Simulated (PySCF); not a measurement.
## Electronic structure of C5H8BF3O in real space

| atom | x (Å) | y (Å) | z (Å) |
| --- | --- | --- | --- |
| F | 2.3726 | 0.0104 | -1.1545 |
| C | 2.0412 | -0.3510 | 0.0950 |
| F | 2.8312 | 0.3562 | 0.9173 |
| F | 2.4191 | -1.6370 | 0.2246 |
| C | 0.5640 | -0.1502 | 0.3946 |
| C | 0.1778 | 1.3295 | 0.2874 |
| B | -1.4096 | 1.4916 | 0.1700 |
| O | -2.2095 | 0.4601 | -0.0487 |
| C | -1.7571 | -0.8707 | -0.1845 |
| C | -0.2856 | -0.9730 | -0.5783 |
| H | 0.4063 | -0.5095 | 1.4177 |
| H | 0.6405 | 1.7548 | -0.6076 |
| H | 0.5866 | 1.8853 | 1.1318 |
| H | -1.9358 | 2.5339 | 0.2565 |
| H | -2.3849 | -1.3463 | -0.9453 |
| H | -1.9308 | -1.3802 | 0.7712 |
| H | -0.1523 | -0.5762 | -1.5873 |
| H | 0.0174 | -2.0213 | -0.5713 |

Geometry: GFN2-xTB.

The calculation used PBE0/pcSseg-1, SCF density, gas phase, non-relativistic (PySCF).

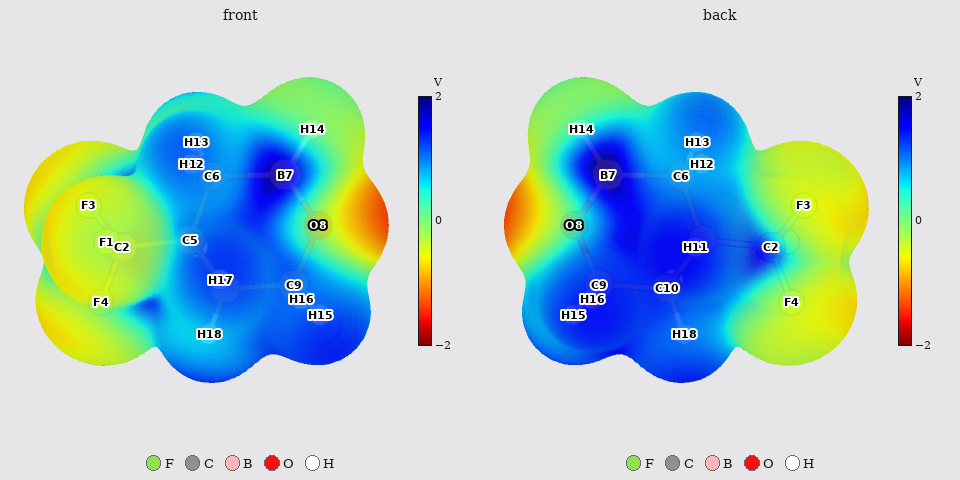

Figure 1. The electrostatic potential painted on the density surface at 0.004 e/bohr³, seen from the front and from behind; red is negative and blue positive.

### Describe the electrostatic potential map.

The most negative region (about −1.3 V) lies over O8, the most positive (about +1.8 V) over B7. O8 is a likely acceptor of a hydrogen bond.

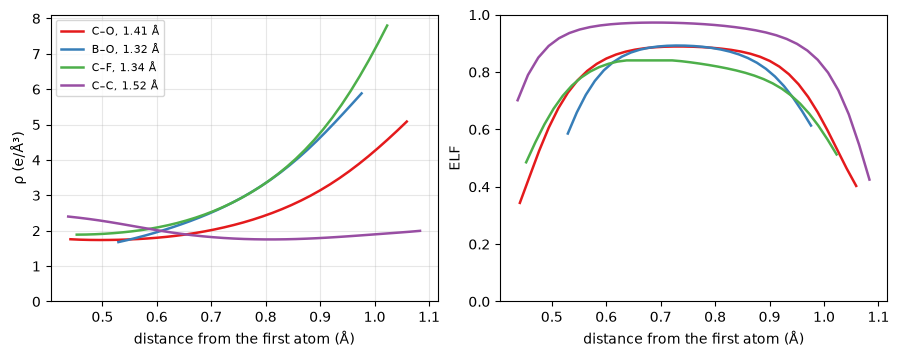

Figure 2. Total electron density and electron localisation function along straight lines between neighbouring atoms. The curves leave out the atomic cores.

### What kind of bonding do the profiles show?

C–O (1.41 Å): the density is about 2 e/Å³ at the midpoint, with its minimum of 1.7 e/Å³ about 0.5 Å from C; the ELF peaks at about 0.90 between the atoms (a shared but strongly polarised pair).
B–O (1.32 Å): ρ at the midpoint is about 2.3 e/Å³; the ELF peaks at about 0.90 between the atoms: a polar covalent bond.
C–F (1.34 Å): the density is about 2.4 e/Å³ at the midpoint; the ELF peaks at about 0.85 between the atoms, as expected for a shared but strongly polarised pair.
C–C (1.52 Å): ρ at the midpoint is about 1.8 e/Å³; the ELF peaks at about 1 between the atoms (a covalent bond).

Timing: the PBE0/pcSseg-1 NMR shielding run behind this (18 atoms in its input) needed 87 s (wall time) on one thread of Arm Neoverse N1, with a peak memory of 0.87 GiB. The host was shared with other jobs, which can slow a run.
